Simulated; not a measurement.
# CH3AlBrF: what the fields show

The calculation's input:

```
crystal:
  periodic: [false, false, false]
  atoms:
    - {symbol: F, position_ang: [-1.209853, -1.600704, 0.231911]}
    - {symbol: C, position_ang: [-0.300568, -0.824577, -0.369802]}
    - {symbol: Al, position_ang: [0.670591, 0.629206, 0.573090]}
    - {symbol: Br, position_ang: [-1.265953, 0.908290, -1.073975]}
    - {symbol: H, position_ang: [-0.009697, -1.282260, -1.316803]}
    - {symbol: H, position_ang: [0.178201, 0.972712, 2.031781]}
    - {symbol: H, position_ang: [1.998479, 1.129333, -0.121802]}
basis:
  gaussian: {orbitals: def2-TZVPP}
hamiltonian: {xc: pbe0, dispersion: d4}
output: {orbitals: {seedname: orbitals}}
```

Command:

```sh
dft run in.yaml --threads 2 --pin off --events-out ev --progress --plain --max-ram 4352MiB
```

Geometry: PBE0-D4/def2-TZVP.

Method: RKS PBE0-D4/def2-TZVPP.

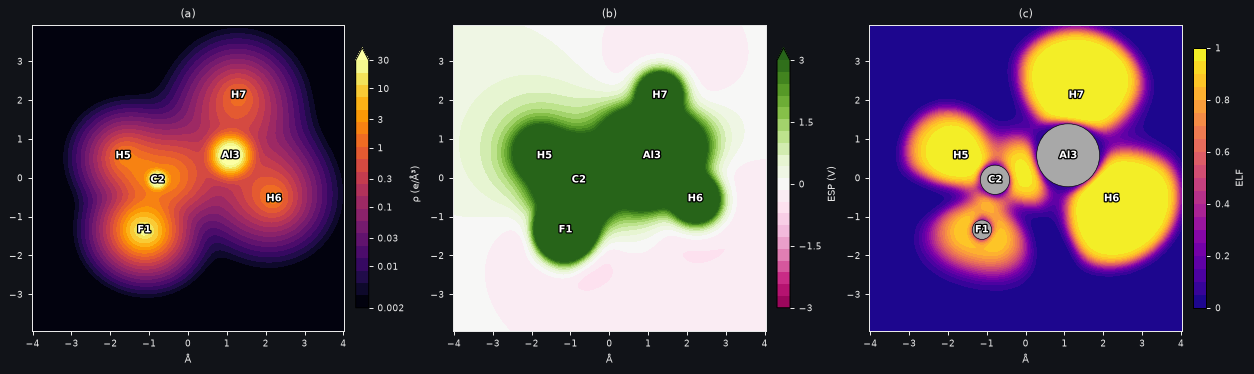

Figure 1. (a) total electron density; (b) molecular electrostatic potential; (c) electron localisation function on the plane of atoms C2, Al3 and H6. Grey discs cover the atomic cores in the ELF map.

What do the fields say about this system?

Answer. The section cuts through F, C, Al and H sites.
C–F (1.34 Å): ρ at the midpoint is about 2.3 e/Å³; the ELF peaks at about 0.85 between the atoms: a polar covalent bond.
C–Al (1.99 Å): ρ at the midpoint is about 0.68 e/Å³; the ELF peaks at about 1 in the valence shell of C, 0.7 Å from its nucleus, and is about 0.90 at the midpoint.
C–H (1.09 Å): the density is about 2.2 e/Å³ at the midpoint; the ELF climbs to about 1 towards the hydrogen, as it does in any bond to H; a covalent bond by its length.
Al–H (1.58 Å): the density is about 0.57 e/Å³ at the midpoint; the ELF climbs to about 1 towards the hydrogen.
The ELF also peaks beside F1, away from the bonds: lone-pair regions.
In this plane, outside the dense part of the molecule, the potential is most negative (−0.5 V) near F1.

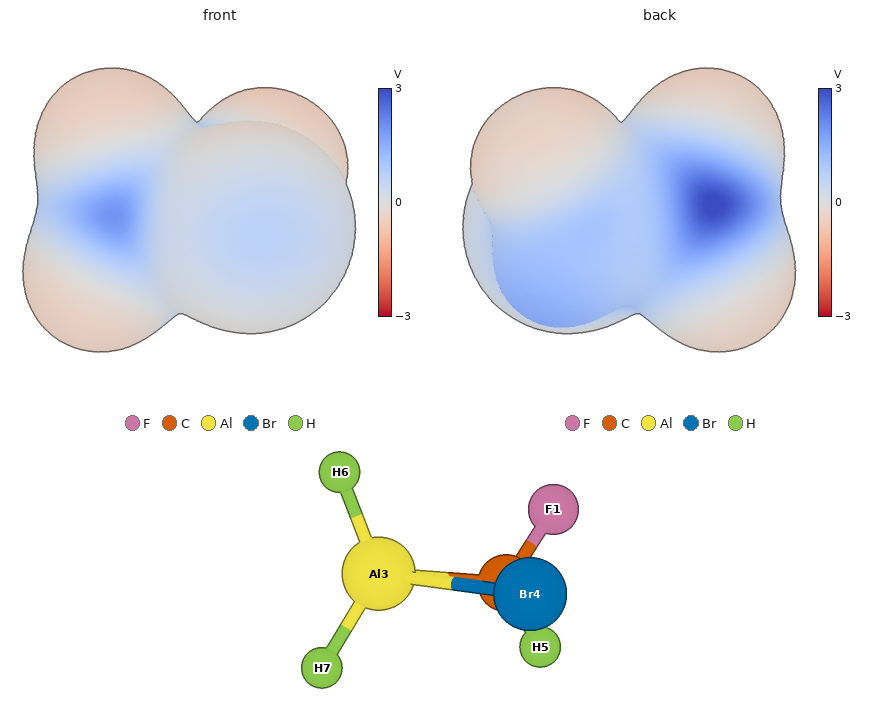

Figure 2. The electrostatic potential painted on the density surface at 0.002 e/bohr³, seen from the front and from behind; red is negative and blue positive. The bare structure is drawn below in the same view.

Which sites attract a positive test charge, and which a negative one?

Answer. A positive charge is drawn to the negative regions and a negative charge to the positive ones. The most negative region (about −0.5 V) lies over F1 and H6, the most positive (about +2.8 V) over Al3.

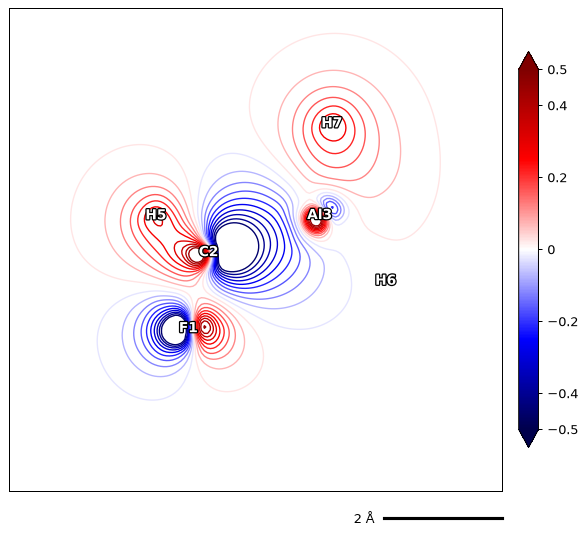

Figure 3. The HOMO on the plane of atoms C2, Al3 and H6 (values in Å⁻³ᐟ²; the overall sign is arbitrary).

What is the character of this orbital?

Answer. It lies mainly on C2 (about 30 %), Br4 (about 25 %), Al3 (about 15 %), F1 (about 15 %) and H7 (about 5 %). Its energy is −8.16 eV.

Timing: the PBE0-D4/def2-TZVPP single point behind this (7 atoms in its input) took 4.7 s (wall time) on 2 threads of Arm Neoverse V1. The host was shared with other jobs. The program was a development build.
